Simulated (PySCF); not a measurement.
Input

```
{"job": {"kind": "nmr", "xc": "PBE0", "basis": "pcSseg-1", "pop": false}, "charge": 0, "multiplicity": 1}
C      1.867800     1.423900     0.625700
C      1.413800     0.301600     0.701000
Si     0.545900    -1.257100     0.344200
C     -1.167900    -0.846700    -0.413400
Si    -2.179000     0.684300     0.375400
H      2.310400     2.384500     0.630200
H      1.589000    -1.848100    -0.478600
H      0.418400    -2.195600     1.463500
H     -1.012900    -0.667400    -1.430800
H     -1.786900    -1.773700    -0.413700
H     -3.543100     0.658600    -0.082800
H     -2.137100     0.734500     1.762600
H     -1.465500     1.920400    -0.113500
```

Command:

```sh
OMP_NUM_THREADS=1 python probes_run.py task.json out
```

Geometry: GFN2-xTB, MD frame at 250 fs, 400 K.

Method: PBE0/pcSseg-1, SCF density, gas phase, non-relativistic in PySCF 2.14.0.

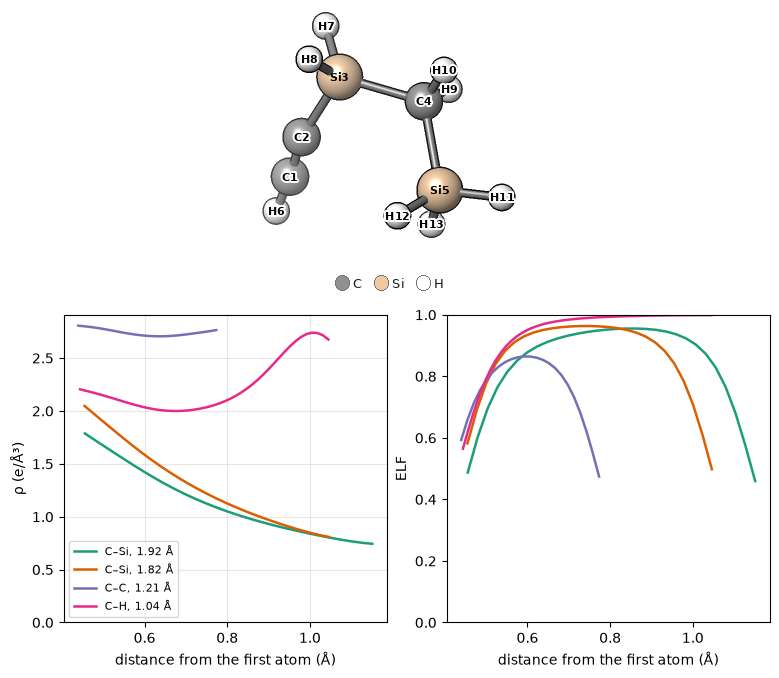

C3H8Si2 (SMILES C#C[SiH2]C[SiH3]). Total electron density and ELF along straight lines between neighbouring atoms. The curves leave out the atomic cores. The structure is drawn too.

Q: Compare the contacts.

A: C–Si (1.92 Å): ρ is about 0.87 e/Å³ halfway; the ELF peaks at about 0.95 between the atoms, as expected for a covalent bond.
C–Si (1.82 Å): ρ at the midpoint is about 0.96 e/Å³; the ELF peaks at about 0.95 between the atoms: a covalent bond.
C–C (1.21 Å): ρ at the midpoint is about 2.7 e/Å³; the ELF peaks at about 0.85 between the atoms: a short, multiple covalent bond.
C–H (1.04 Å): ρ at the midpoint is about 2.1 e/Å³; the ELF climbs to about 1 towards the hydrogen, as it does in any bond to H; an ordinary covalent bond to hydrogen.

Timing: the PBE0/pcSseg-1 NMR shielding run behind this (13 atoms in its input) took 40 s (wall time) on one thread of Intel Xeon at 2.5 GHz, with a peak memory of 0.69 GiB. The host was shared with other jobs.
